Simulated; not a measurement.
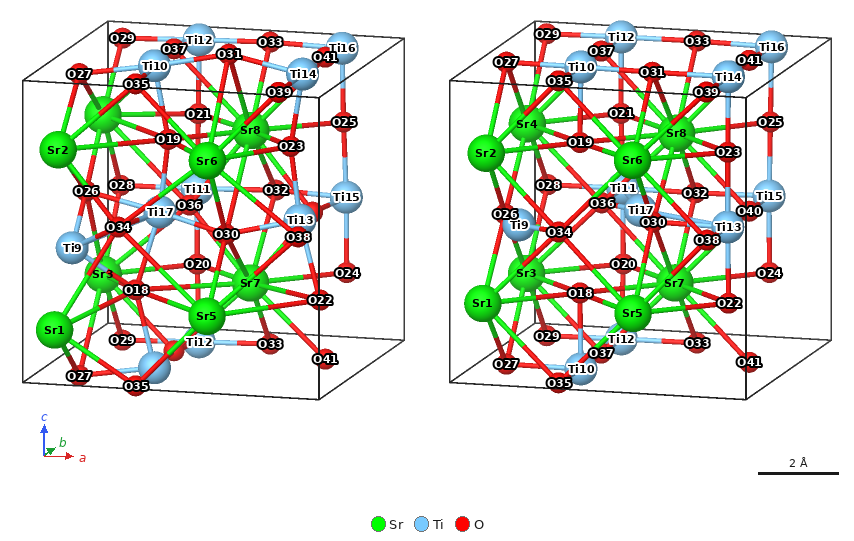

Two geometries of a defect cell of composition Sr8Ti9O24 (cell charge −1), drawn at one scale. One is the start of a relaxation, the other its converged end. The picture is a ball-and-stick view of the cell of the calculation (origin shifted), seen slightly off an axis.

Level of theory: DFT, PBEsol, PAW, plane waves. (plane-wave cutoff 420 eV; k-point mesh 1 × 1 × 1; mesh shifted by (0.25, 0.25, 0.25); collinear spin; atoms relaxed in a fixed cell; force threshold 0.03 eV/Å; at most 80 steps)

Which one is relaxed?

The left one is the relaxed one. Ti17 moves most: 1.54 Å along [−1 −1 0]. By element the largest moves are Ti 1.54 Å, Sr 0.72 Å, O 0.72 Å. The cell doesn't change. Near-neighbour distances that change, for instance: Ti9–O22 3.501 → 2.039 Å, Sr1–O26 2.738 → 4.165 Å, Ti17–O26 3.430 → 2.109 Å, Ti17–O34 3.391 → 2.081 Å. New bonds form, among them: Ti17–O18 (2.62 → 2.09 Å), Ti17–O19 (2.59 → 1.91 Å), Ti17–O26 (3.43 → 2.11 Å), Ti17–O34 (3.39 → 2.08 Å). Bonds break, among them: Sr1–O26 (2.74 → 4.17 Å). Among the angles between lasting bonds that change: O30–Ti17–O36 150.2° → 93.6°, O26–Ti9–O34 149.0° → 97.3°, Sr3–O26–Ti9 128.2° → 80.5°. The energy falls by 30.034 eV per cell of the calculation in 20 geometry steps. The largest force component goes from 25 to 0.016 eV/Å. The run took 3.8 min on 7 threads of Arm Neoverse-V2, peak memory 1.6 GiB.

Limits of the set-up: the periodic images lie only 7.8 Å apart, so the values are limited by the cell's size; the cell is charged, on a uniform background, and energies carry no finite-size correction.
